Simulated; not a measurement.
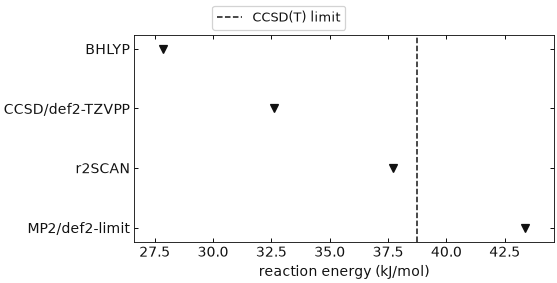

Electronic reaction energy of CH₇NOSi (N[SiH2]CO) + CH₅BO (CBO) → C₂H₇BO₂ (CBOCO) + SiNH₅ (N[SiH3]) (SMILES in brackets) at several levels (functionals in def2-TZVPP unless a basis is named), isolated molecules at PBE0-D4 triple-zeta geometries, minima by their frequencies, no zero-point or thermal terms. The line is frozen-core CCSD(T) at the basis limit (MP2 extrapolated from triple and quadruple zeta, plus CCSD(T) less MP2 in a smaller set). The distance of CCSD/def2-TZVPP to the limit includes basis error. The limit lies 4.6 kJ/mol from CCSD(T)/def2-TZVPP, so the line itself is uncertain by a part of that.

Q: What range do the values span, the line included?

A: From 27.8 kJ/mol (BHLYP) to 43.4 kJ/mol (MP2/def2-limit).

Q: Give the values.

A:
```csv
level,kJ/mol,less CCSD(T) limit
BHLYP,27.8,−10.9
CCSD/def2-TZVPP,32.6,−6.2
r2SCAN,37.7,−1.0
MP2/def2-limit,43.4,4.6
CCSD(T) limit,38.8,0.0
```

Note: one conformer of each flexible molecule.
